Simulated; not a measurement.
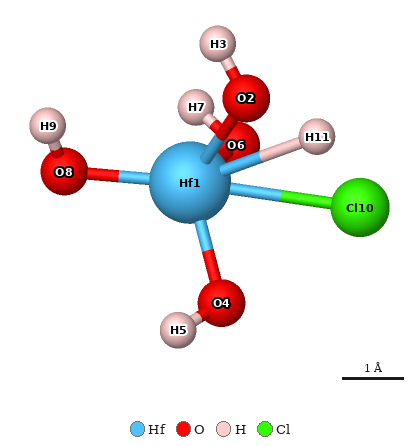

The starting structure (ball-and-stick view, seen at a tilt; atoms are numbered from 1 in the order of the input). Sticks mark near contacts. Bond lengths as drawn: Cl–Hf 2.82 Å, Hf–O 2.07 to 2.42 Å, H–Hf 2.55 Å and H–O 1.01 Å.

## Geometry relaxation, with input and output: HfH$_{5}$ClO$_{4}$ (part 1 of 2)

The run: geometry relaxation of HfH$_{5}$ClO$_{4}$. Method and program: RKS PBE0-D4/def2-SVP.

The input holds or restrains some coordinates. It belongs to a series of runs on one base structure; here: pulled along the bonds that form and break, towards end B. Figures and captions count atoms from 1; the log counts them from 0 in places.

Input
```yaml
crystal:
  periodic: [false, false, false]
  atoms:
    - { symbol: Hf, position_ang: [0.0, 0.0, 0.0] }
    - { symbol: O, position_ang: [0.0, 0.0, 2.42] }
    - { symbol: H, position_ang: [-0.9095, -0.2814, 2.7571] }
    - { symbol: O, position_ang: [1.952, 0.0, -0.6893] }
    - { symbol: H, position_ang: [2.2684, -0.9521, -0.806] }
    - { symbol: O, position_ang: [-0.975, 1.6891, -0.6893] }
    - { symbol: H, position_ang: [-1.9328, 1.4584, -0.9117] }
    - { symbol: O, position_ang: [-0.975, -1.6891, -0.6893] }
    - { symbol: H, position_ang: [-1.4296, -2.1548, 0.0831] }
    - { symbol: Cl, position_ang: [1.4789, 2.2303, 0.8892] }
    - { symbol: H, position_ang: [0.7619, 1.149, 2.1491] }
basis:
  gaussian: { orbitals: def2-SVP }
hamiltonian:
  xc: pbe0
  dispersion: d4
relax:
  f_tol: 0.15
  max_steps: 25
  restrain:
    - { distance: [0, 9], at: 2.52, k: 30.0 }
    - { distance: [10, 1], at: 1.01, k: 30.0 }
    - { distance: [0, 1], at: 3.27, k: 30.0 }
    - { distance: [10, 9], at: 2.57, k: 30.0 }
output:
  orbitals: {}
```

Launch command:
```bash
dft run input.yaml --threads 4 --pin off --max-ram 5120MiB --backend cpu --events-out ev --progress --plain --runs-dir out
```

Output
```
The last accepted step is kept in [file] (removed where the run ends without a failure and the disk answers)
Engine: dft, x86_64-unknown-linux-gnu
Functional definition: PBE0
  parameter a = 0.25
  parameter kappa = 0.804
  parameter beta = 0.06672455060314922
  exchange = (1 - a)*pbe_x(kappa = kappa, mu = beta*pi^2/3) + a*exact_x
  correlation = pbe_c(beta = beta)
1349 factors; integrals over basis functions are off by at most 3.0e-4 eV
mean field evaluation 1: about -22061.1868 eV, gradient 9.9e1 eV
mean field evaluation 2: about -21907.6458 eV, gradient 2.9e2 eV
mean field evaluation 4: about -22078.6838 eV, gradient 2.2e1 eV
mean field evaluation 8: about -22079.6549 eV, gradient 5.3e-1 eV
mean field evaluation 16: about -22079.6555 eV, gradient 1.3e-4 eV
mean field -22079.65547466 eV, -811.4123725656 hartree, gradient 4.2e-5 eV, S^2 0.000000; 0 other end points of the search recorded, 0 dependent functions left out
the calculation of the forces begins
reference -22079.65553897 eV, -811.4123749289 hartree; 33, 33 occupied and 98, 98 virtual orbitals, 1349 factors
relax step   1: F+E_penalty+E_count = -22079.85437466 eV  Δ(F+E_penalty+E_count) = +0.000e0 eV  max|allowed force component| = 3.119e0 eV/Å  E_restraint = 23.22595702 eV  max|allowed force component, restraints' pulls added| = 2.327e1 eV/Å  Δτ_max = 0.0000 Å  (30 SCF iters, accepted)
  distance Hf 0 - Cl 9 = 2.8199 Å
  distance H 10 - O 1 = 1.4050 Å
  distance Hf 0 - O 1 = 2.4200 Å
  distance H 10 - Cl 9 = 1.8085 Å
these checks for a lower state are left out or cut short: starts, cluster_reference, orbital_swaps, neighbouring_geometries, increment
1349 factors; integrals over basis functions are off by at most 4.5e-4 eV
mean field -22079.66758133 eV, -811.4128174775 hartree, gradient 2.6e-5 eV, S^2 0.000000; 0 other end points of the search recorded, 0 dependent functions left out
[... from here on the field's lines of each further geometry are left out, up to the last ...]
relax step   2: F+E_penalty+E_count = -22079.86132326 eV  Δ(F+E_penalty+E_count) = -6.949e-3 eV  max|allowed force component| = 2.957e0 eV/Å  E_restraint = 9.31079672 eV  max|allowed force component, restraints' pulls added| = 1.492e1 eV/Å  Δτ_max = 0.1982 Å  (36 SCF iters, accepted)
relax step   3: F+E_penalty+E_count = -22080.22184519 eV  Δ(F+E_penalty+E_count) = -3.605e-1 eV  max|allowed force component| = 2.096e0 eV/Å  E_restraint = 2.61347718 eV  max|allowed force component, restraints' pulls added| = 7.708e0 eV/Å  Δτ_max = 0.1948 Å  (35 SCF iters, accepted)
relax step   4: F+E_penalty+E_count = -22080.98699694 eV  Δ(F+E_penalty+E_count) = -7.652e-1 eV  max|allowed force component| = 2.118e0 eV/Å  E_restraint = 0.18793367 eV  max|allowed force component, restraints' pulls added| = 3.616e0 eV/Å  Δτ_max = 0.1982 Å  (36 SCF iters, accepted)
relax step   5: F+E_penalty+E_count = -22081.88843902 eV  Δ(F+E_penalty+E_count) = -9.014e-1 eV  max|allowed force component| = 1.266e0 eV/Å  E_restraint = 0.02057867 eV  max|allowed force component, restraints' pulls added| = 1.266e0 eV/Å  Δτ_max = 0.1947 Å  (36 SCF iters, accepted)
relax step   6: F+E_penalty+E_count = -22082.43488994 eV  Δ(F+E_penalty+E_count) = -5.465e-1 eV  max|allowed force component| = 2.272e0 eV/Å  E_restraint = 0.01070936 eV  max|allowed force component, restraints' pulls added| = 2.422e0 eV/Å  Δτ_max = 0.1938 Å  (36 SCF iters, accepted)
relax step   7: F+E_penalty+E_count = -22082.83888215 eV  Δ(F+E_penalty+E_count) = -4.040e-1 eV  max|allowed force component| = 1.603e0 eV/Å  E_restraint = 0.01209135 eV  max|allowed force component, restraints' pulls added| = 1.312e0 eV/Å  Δτ_max = 0.1915 Å  (35 SCF iters, accepted)
relax step   8: F+E_penalty+E_count = -22083.03923730 eV  Δ(F+E_penalty+E_count) = -2.004e-1 eV  max|allowed force component| = 1.218e0 eV/Å  E_restraint = 0.01481659 eV  max|allowed force component, restraints' pulls added| = 7.084e-1 eV/Å  Δτ_max = 0.1999 Å  (35 SCF iters, accepted)
relax step   9: F+E_penalty+E_count = -22083.14508034 eV  Δ(F+E_penalty+E_count) = -1.058e-1 eV  max|allowed force component| = 8.269e-1 eV/Å  E_restraint = 0.01847929 eV  max|allowed force component, restraints' pulls added| = 3.816e-1 eV/Å  Δτ_max = 0.1998 Å  (30 SCF iters, accepted)
relax step  10: F+E_penalty+E_count = -22083.19804624 eV  Δ(F+E_penalty+E_count) = -5.297e-2 eV  max|allowed force component| = 6.394e-1 eV/Å  E_restraint = 0.02000459 eV  max|allowed force component, restraints' pulls added| = 1.935e-1 eV/Å  Δτ_max = 0.2000 Å  (30 SCF iters, accepted)
relax step  11: F+E_penalty+E_count = -22083.23186784 eV  Δ(F+E_penalty+E_count) = -3.382e-2 eV  max|allowed force component| = 6.029e-1 eV/Å  E_restraint = 0.01929178 eV  max|allowed force component, restraints' pulls added| = 1.981e-1 eV/Å  Δτ_max = 0.1999 Å  (29 SCF iters, accepted)
relax step  12: F+E_penalty+E_count = -22083.22946158 eV  Δ(F+E_penalty+E_count) = +2.406e-3 eV  max|allowed force component| = 8.889e-1 eV/Å  E_restraint = 0.01514265 eV  max|allowed force component, restraints' pulls added| = 8.460e-1 eV/Å  Δτ_max = 0.1952 Å  (29 SCF iters, accepted)
relax step  13: F+E_penalty+E_count = -22083.32089207 eV  Δ(F+E_penalty+E_count) = -9.143e-2 eV  max|allowed force component| = 6.506e-1 eV/Å  E_restraint = 0.02007695 eV  max|allowed force component, restraints' pulls added| = 2.696e-1 eV/Å  Δτ_max = 0.2000 Å  (35 SCF iters, accepted)
relax step  14: F+E_penalty+E_count = -22083.36563071 eV  Δ(F+E_penalty+E_count) = -4.474e-2 eV  max|allowed force component| = 8.426e-1 eV/Å  E_restraint = 0.02115829 eV  max|allowed force component, restraints' pulls added| = 5.999e-1 eV/Å  Δτ_max = 0.1953 Å  (36 SCF iters, accepted)
relax step  15: F+E_penalty+E_count = -22083.44415662 eV  Δ(F+E_penalty+E_count) = -7.853e-2 eV  max|allowed force component| = 7.390e-1 eV/Å  E_restraint = 0.01843234 eV  max|allowed force component, restraints' pulls added| = 1.674e-1 eV/Å  Δτ_max = 0.2000 Å  (36 SCF iters, accepted)
relax step  16: F+E_penalty+E_count = -22083.47313359 eV  Δ(F+E_penalty+E_count) = -2.898e-2 eV  max|allowed force component| = 7.538e-1 eV/Å  E_restraint = 0.02029648 eV  max|allowed force component, restraints' pulls added| = 1.573e-1 eV/Å  Δτ_max = 0.1934 Å  (29 SCF iters, accepted)
relax step  17: F+E_penalty+E_count = -22083.48129958 eV  Δ(F+E_penalty+E_count) = -8.166e-3 eV  max|allowed force component| = 8.942e-1 eV/Å  E_restraint = 0.02165851 eV  max|allowed force component, restraints' pulls added| = 1.231e-1 eV/Å  Δτ_max = 0.1290 Å  (30 SCF iters, accepted)
relax step  18: F+E_penalty+E_count = -22083.47291993 eV  Δ(F+E_penalty+E_count) = +8.380e-3 eV  max|allowed force component| = 1.168e0 eV/Å  E_restraint = 0.02228518 eV  max|allowed force component, restraints' pulls added| = 8.094e-1 eV/Å  Δτ_max = 0.1934 Å  (30 SCF iters, rejected (line search))
relax step  19: F+E_penalty+E_count = -22083.48527179 eV  Δ(F+E_penalty+E_count) = -3.972e-3 eV  max|allowed force component| = 8.423e-1 eV/Å  E_restraint = 0.02241275 eV  max|allowed force component, restraints' pulls added| = 1.835e-1 eV/Å  Δτ_max = 0.0963 Å  (30 SCF iters, accepted)
relax step  20: F+E_penalty+E_count = -22083.48442469 eV  Δ(F+E_penalty+E_count) = +8.471e-4 eV  max|allowed force component| = 7.721e-1 eV/Å  E_restraint = 0.02196674 eV  max|allowed force component, restraints' pulls added| = 3.119e-1 eV/Å  Δτ_max = 0.0797 Å  (31 SCF iters, rejected (line search))
the calculation of the forces begins
reference -22083.29496447 eV, -811.5461213492 hartree; 33, 33 occupied and 98, 98 virtual orbitals, 1349 factors
relax step  21: F+E_penalty+E_count = -22083.48789222 eV  Δ(F+E_penalty+E_count) = -2.620e-3 eV  max|allowed force component| = 7.819e-1 eV/Å  E_restraint = 0.02253730 eV  max|allowed force component, restraints' pulls added| = 4.751e-2 eV/Å  Δτ_max = 0.0398 Å  (30 SCF iters, accepted)
```

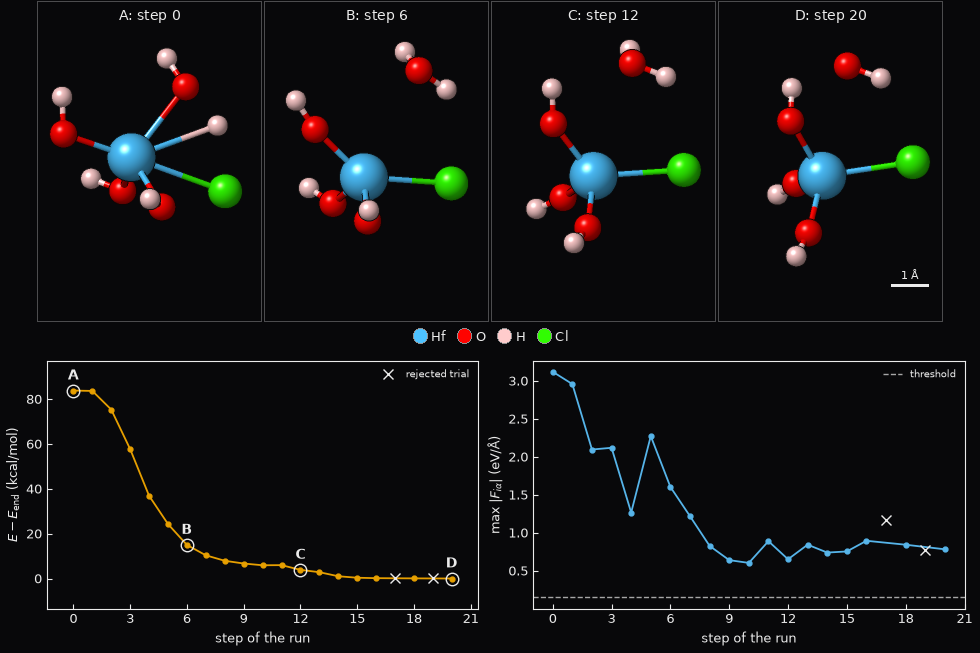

Frames of the restrained relaxation (ball-and-stick view, seen at a tilt) above the curves, on which the letters mark them (the first geometry is step 0 here and step 1 in the log).

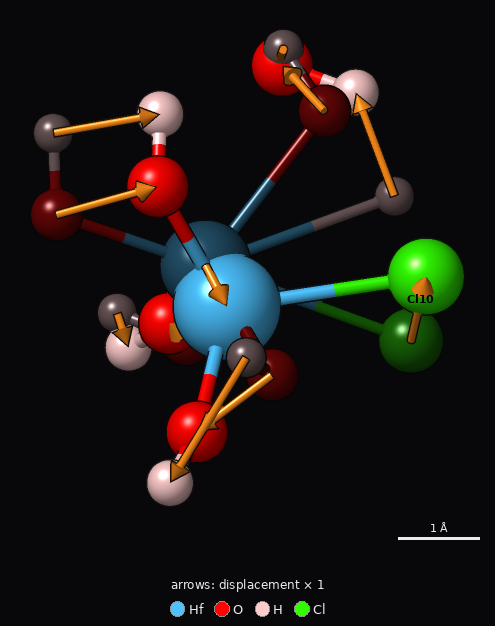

Start (faint) and end (solid) with the displacements as orange arrows, at true length (ball-and-stick view, seen at a tilt). The two geometries are laid on each other by the best rigid fit. The energy falls by 83.8 kcal/mol in 20 geometry steps. Largest force component: 3.1 eV/Å at the start, 0.78 eV/Å at the end. The line search rejected the trial steps at points 17, 19 (counted from 0) and went back. H5 moves most after the best rigid fit: 1.84 Å. Largest moves by element: H 1.84 Å, O 1.38 Å, Cl 1.25 Å, Hf 0.64 Å. Among the contacts that change: Hf1–O2 2.420 → 3.261 Å, Hf1–H11 2.553 → 3.231 Å, O2–H11 1.405 → 0.985 Å, Hf1–Cl10 2.820 → 2.492 Å. New bonds form: O2–H11 (1.41 → 0.98 Å). Bonds break: Hf1–O2 (2.42 → 3.26 Å). Among the angles that change: O8–Hf1–Cl10 176.5° → 110.3°, Hf1–O4–H5 109.5° → 166.2°, Hf1–O6–H7 109.5° → 163.1°. (Atoms are counted from 1 in the order of the input.)

```
  distance Hf 0 - Cl 9 = 2.4920 Å
  distance H 10 - O 1 = 0.9848 Å
  distance Hf 0 - O 1 = 3.2609 Å
  distance H 10 - Cl 9 = 2.5690 Å
1349 factors; integrals over basis functions are off by at most 8.0e-4 eV
mean field -22083.29490278 eV, -811.5461190823 hartree, gradient 1.6e-5 eV, S^2 0.000000; 1 other end points of the search recorded, 0 dependent functions left out
the calculation of the forces begins
reference -22083.29496447 eV, -811.5461213492 hartree; 33, 33 occupied and 98, 98 virtual orbitals, 1349 factors
Total energy: -22083.48795391 eV, -811.5532135803 hartree
Atom 0 at     0.541992     0.147084    -0.277302 Å, force     0.358924     0.426479     0.781942 eV/Å
Atom 1 at    -0.915185    -0.010298     2.635644 Å, force     0.750771     0.382589    -0.059179 eV/Å
Atom 2 at    -1.595841     0.672077     2.659040 Å, force     0.015237    -0.006994     0.000650 eV/Å
Atom 3 at     1.607241    -0.121418    -1.842345 Å, force     0.001252    -0.032671    -0.007145 eV/Å
Atom 4 at     2.064383    -0.472234    -2.604350 Å, force    -0.012012     0.027431     0.019731 eV/Å
Atom 5 at    -1.029753     1.171520    -0.697765 Å, force     0.000559     0.000356    -0.012035 eV/Å
Atom 6 at    -1.746308     1.595411    -1.166165 Å, force     0.007646    -0.010571     0.016678 eV/Å
Atom 7 at     0.049106    -1.615834     0.347811 Å, force    -0.042592    -0.010249     0.042734 eV/Å
Atom 8 at    -0.515916    -1.731366     1.124383 Å, force     0.018874    -0.003506    -0.017028 eV/Å
Atom 9 at     1.870147     1.342014     1.460023 Å, force    -0.480482    -0.414507    -0.562052 eV/Å
Atom 10 at    -0.090564     0.472445     2.873924 Å, force    -0.618178    -0.358358    -0.204295 eV/Å
Dipole moment:    -0.528826     0.187803    -0.342820 e Å
```

Cost: the PBE0-D4/def2-SVP relaxation behind this (11 atoms in its input) took 77 s on 4 threads of Intel Xeon Platinum 8175M (Skylake/Cascade Lake), with a peak memory of 0.37 GiB. The host was shared, and the program was a development build.
